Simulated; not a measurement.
Run report: TmAs, single-point calculation

System: TmAs (Pm-3m, 2 atoms in the cell).
Method: DFT PBE, scalar-relativistic, plane waves, PAW, no spin polarisation.

The structure was built on a prototype by a generator; it need not be a known phase. It belongs to a series of runs on one base structure; here: no spin polarisation. Figures and captions count atoms from 1; the log counts them from 0 in places.

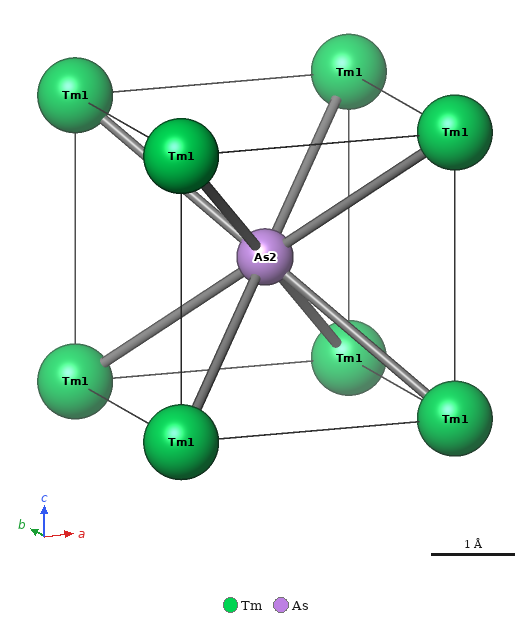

**Figure 1.** The input geometry (ball-and-stick view of the cell of the calculation, seen slightly off an axis; atoms are numbered from 1 in the order of the input). An atom can appear more than once, as a periodic image.

### The input
```yaml
crystal:
  lattice:
    - [3.5768350687, 0.0, 0.0]
    - [0.0, 3.5768350687, 0.0]
    - [0.0, 0.0, 3.5768350687]
  atoms:
    - { symbol: Tm, position: [0.0, 0.0, 0.0] }
    - { symbol: As, position: [0.5, 0.5, 0.5] }
basis:
  ecutwfc: 420
  ecutrho_ratio: 4
kpoints:
  mp_grid: { grid: [10, 10, 10] }
hamiltonian:
  xc: pbe
scf:
  occupations: { method: gaussian, width: 0.05 }
output:
  forces: true
  stress: true
  eigenvalues: true
```

Command:
```bash
dft run input.yaml --threads 2 --pin off --max-ram 2662MiB --backend cpu --events-out ev --progress --plain --runs-dir out
```

### The program's output
```
Engine: dft, aarch64-unknown-linux-gnu
Pseudopotentials: kind: paw
Pseudopotential: Tm, paw, valence charge 23, recommended cutoff 420 eV (normal), Tm.paw
Pseudopotential: As, paw, valence charge 15, recommended cutoff 420 eV (normal), As.paw
Functional definition: PBE
  parameter kappa = 0.804
  parameter beta = 0.06672455060314922
  exchange = pbe_x(kappa = kappa, mu = beta*pi^2/3)
  correlation = pbe_c(beta = beta)
Crystal: 2 atoms, lattice volume = 45.761 Å³
Basis set: ecut = 420 eV, 895 PW (Γ), exchange–correlation on 48×48×48 points (8 copies of the dense FFT grid, shifted against one another)
Bands: 23, of which v1, the nominal top of the filled ones, is band 19 counted from 1 (18 counted from 0)
Symmetry: 48 space group operations
Space group: Pm-3m (ITA 221), of the structure as read, at distance tolerance 3.6e-5 Å
k-points: 56 of 1000
Non-local potential: Tm, projectors of the file, l = 0: 3, l = 1: 2, l = 2: 2, l = 3: 3
Non-local potential: As, projectors of the file, l = 0: 2, l = 1: 2, l = 2: 3, l = 3: 1
PAW form: soft (Blöchl's): semilocal exchange-correlation on the pseudo side does not see the compensation charge
PAW one-centre angular grid: Tm, 590 points (default); XC on 64 Gauss nodes
PAW one-centre angular grid: As, 590 points (default); XC on 64 Gauss nodes
Initial density: superposition of atomic densities (neutral atoms: chi_scale 0, normalization atom), corrected by the library's trained network
Initial wavefunctions: pseudopotential atomic-orbital guess
Functional: x = pbe(κ = 0.804, μ = 0.2195149727645171), c = pbe(β = 0.06672455060314922)
SCF iter   1: F=—  HF=-17769.382959 eV  |F-HF|=—  |Δ(HF+E_count)|=         —  Δρ=8.13e-3  dr2=1.55e-2  ethr=1.77e-3  ⟨swp⟩=5.6  Hψ=5812  notcnv=0
preconditioner: auto → Kerker (q_TF=auto, 2.645 Å⁻¹)  [metal: Δε(μ)=0.005 eV  Ē_g=9.199 eV  σ=0.050 eV  W_gap=0.06  n_scr=18 (ndim 8)  ℏωp=28.0 eV  f_vac=0.000  D(μ)=9.76/eV (n_scr^D=178)]
SCF iter   2: F=—  HF=-17769.379608 eV  |F-HF|=—  |Δ(HF+E_count)|=   3.35e-3  Δρ=4.64e-3  dr2=7.11e-3  ethr=4.07e-5  ⟨swp⟩=2.0  Hψ=2677  notcnv=0  defer=1
SCF iter   3: F=—  HF=-17769.380765 eV  |F-HF|=—  |Δ(HF+E_count)|=   1.16e-3  Δρ=2.31e-3  dr2=1.24e-3  ethr=1.87e-5  ⟨swp⟩=1.2  Hψ=1299  notcnv=0  defer=1
SCF iter   4: F=—  HF=-17769.380139 eV  |F-HF|=—  |Δ(HF+E_count)|=   6.27e-4  Δρ=6.15e-4  dr2=1.97e-4  ethr=3.26e-6  ⟨swp⟩=1.3  Hψ=1369  notcnv=0  defer=1
SCF iter   5: F=—  HF=-17769.380148 eV  |F-HF|=—  |Δ(HF+E_count)|=   9.01e-6  Δρ=3.12e-4  dr2=4.80e-5  ethr=5.17e-7  ⟨swp⟩=2.0  Hψ=1562  notcnv=0  defer=1
SCF iter   6: F=—  HF=-17769.380136 eV  |F-HF|=—  |Δ(HF+E_count)|=   1.15e-5  Δρ=5.41e-5  dr2=4.92e-7  ethr=1.26e-7  ⟨swp⟩=2.2  Hψ=1954  notcnv=0  defer=1
SCF iter   7: F=—  HF=-17769.380138 eV  |F-HF|=—  |Δ(HF+E_count)|=   1.61e-6  Δρ=4.89e-5  dr2=1.01e-6  ethr=2.63e-10  ⟨swp⟩=9.3  Hψ=8206  notcnv=0
SCF iter   8: F=—  HF=-17769.380137 eV  |F-HF|=—  |Δ(HF+E_count)|=   2.82e-7  Δρ=1.29e-5  dr2=5.84e-8  ethr=2.63e-10  ⟨swp⟩=5.2  Hψ=7558  notcnv=0
SCF iter   9: F=-17769.380137 eV  HF=-17769.380137 eV  |F-HF|=2.82e-9  |Δ(HF+E_count)|=   3.32e-8  Δρ=2.37e-6  dr2=3.96e-9  ethr=1.54e-10  ⟨swp⟩=6.1  Hψ=6176  notcnv=0
SCF 1 converged in 9 iterations: F = -17769.380137 eV  dr2 = 3.96e-9
  greatest PAW one-centre occupation: 0.999 electrons in one spin orbital (limit 2), on the As atom at site 1 (counted from 0), in its partial waves of l = 2
```

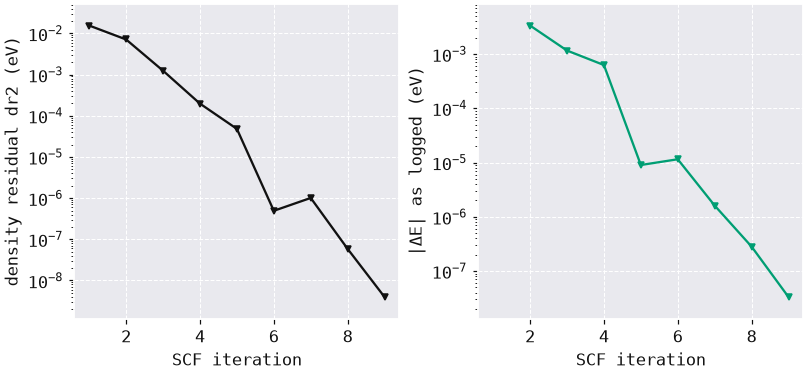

**Figure 2.** Convergence of the self-consistent field: density residual dr2 and size of the energy change against the SCF iteration. The residual comes down, with one marked jump up, by a factor of about 2, at step 7.

```
SCF converged after 9 iterations
Free energy (F): -17769.380137 eV
Harris-Foulkes:  -17769.380137 eV  (|F-HF|=2.82e-9)
Internal energy: -17769.368713 eV  (E = F + TS)
E sigma→0 (E₀):  -17769.374425 eV
Entropy (-TS):   -0.011424 eV (-5.712 meV/atom)
Fermi energy:    13.131671 eV
--- Per-component energies (eV) ---
  E_band       = -122.013892
  E_kinetic    = 457.353564
  E_local      = -7262.877436  (includes V_loc(G=0)·N_el)
  E_nonlocal   = 827.151858
  E_hartree    = 3279.147639
  E_xc         = -246.517563
  E_vxc        = -276.324862  (∫ρ·V_xc dr)
  E_paw        = -9403.566634  (= ΣΔE_a)
  E_vpaw       = -425.614027  (= ΣTr[D̂ρ^β])
  E_aug_tail   = -0.000010  (compensation charges beyond the density's cutoff)
  E_ewald      = -5420.060132
  E_smearing   = -0.011424  (= −TS)
  E_closure    = -0.000000  (closes the sum)
  Σ components = -17769.380137   (vs F -17769.380137, Δ=0.00e0)
--- Forces (eV/Å), atoms counted from 1 ---
  atom   1  Tm    -0.00000000     0.00000000     0.00000000
  atom   2  As     0.00000000    -0.00000000     0.00000000
  max |Σ_I F_I| component: 4.60e-31 eV/Å
--- Stress (GPa, compression-positive) ---
       -0.847780      -0.000000       0.000000
        0.000000      -0.847780       0.000000
        0.000000       0.000000      -0.847780
  P = ⅓ Tr σ = -0.8478 GPa (-8.478 kbar)
--- Band table (eV; the first three rows and the last of 56) ---
  k-point 0: bands = ["-36.4650", "-21.7736", "-21.7736", "-21.7736", "-21.7709", "-21.7709", "-9.7394", "-9.7394", "-9.7394", "1.5020", "12.6708", "12.6708", "12.6708", "12.9401", "12.9401", "12.9401", "12.9648", "13.5958", "13.5958", "14.0059", "14.0059", "14.0059", "16.0983"]
  k-point 1: bands = ["-36.4639", "-21.7738", "-21.7738", "-21.7736", "-21.7709", "-21.7705", "-9.7726", "-9.7362", "-9.7362", "1.6088", "12.0467", "12.6766", "12.6766", "12.9243", "12.9428", "12.9428", "12.9623", "13.1224", "13.6903", "13.9174", "13.9174", "14.5716", "16.8928"]
  k-point 2: bands = ["-36.4611", "-21.7742", "-21.7742", "-21.7736", "-21.7709", "-21.7692", "-9.8579", "-9.7279", "-9.7279", "1.9083", "10.6452", "12.6945", "12.6945", "12.8951", "12.9500", "12.9500", "12.9561", "13.0187", "13.6907", "13.6907", "13.9440", "15.4085", "18.2718"]
  k-point 55: bands = ["-36.4314", "-21.7768", "-21.7768", "-21.7768", "-21.7631", "-21.7631", "-9.9564", "-9.9564", "-9.9564", "4.2297", "9.4832", "9.4832", "9.4832", "13.0046", "13.0046", "13.0046", "13.0088", "13.0088", "13.0088", "13.0147", "17.6248", "17.6248", "17.6248"]
```

### Key numbers

| quantity | value |
| --- | --- |
| outcome | converged |
| space group (tolerance 0.01 Å) | Pm-3m (221) |
| electrons treated | 38 |
| free energy | −17769.3801 eV |
| Fermi energy | 13.132 eV |
| gap on the k-point mesh | none (metallic) |
| pressure | −0.85 GPa |
| largest force (length of the vector) | under 0.001 eV/Å |
| hardware | 2 threads of Arm Neoverse V2, 24 GiB of memory available, shared host |
| wall time | 2.3 s (CPU time 4.4 s) |
| peak memory | 0.36 GiB |

### Notes

The f shell of Tm is treated without spin polarisation, U or localised f states, so volume, moduli and energies can differ much from those of the real material.
